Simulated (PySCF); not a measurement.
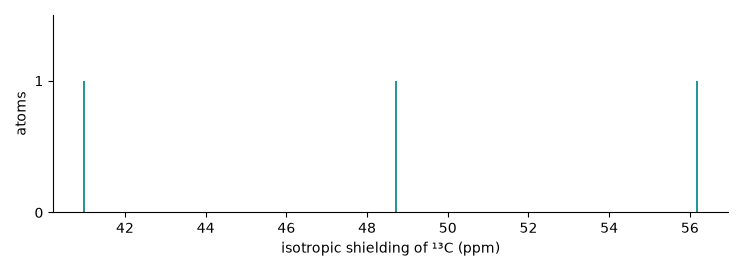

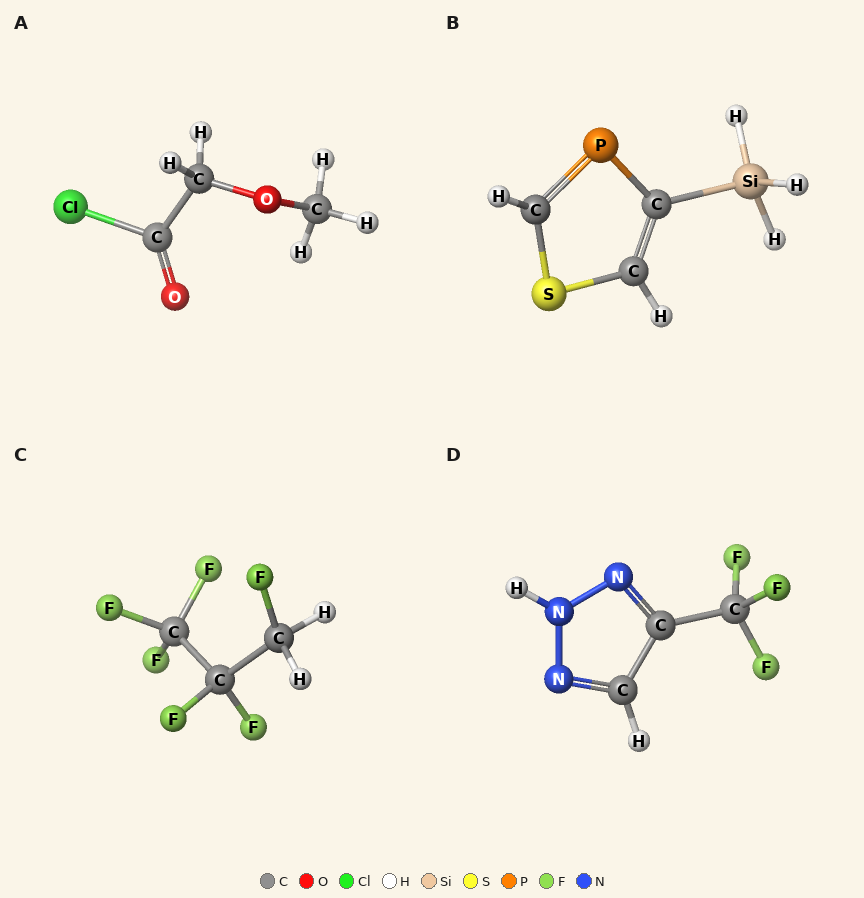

The sticks are computed shieldings of one of the molecules, for one fixed geometry (GFN2-xTB) with near-equal lines merged to their mean. Low shielding means a high chemical shift. Method: GIAO PBE0/pcSseg-1 NMR shielding, non-relativistic, gas phase (PySCF 2.14.0).

Match the spectrum to a structure.

D, `FC(F)(F)c1cn[nH]n1`. Its 3 C atoms give lines at 41.0, 48.7, 56.2 ppm.

Time and hardware: 4 timed runs behind this (PBE0/pcSseg-1 NMR shielding; inputs of 11 atoms) needed 31 to 48 s of wall time each, on one thread (processor not recorded).
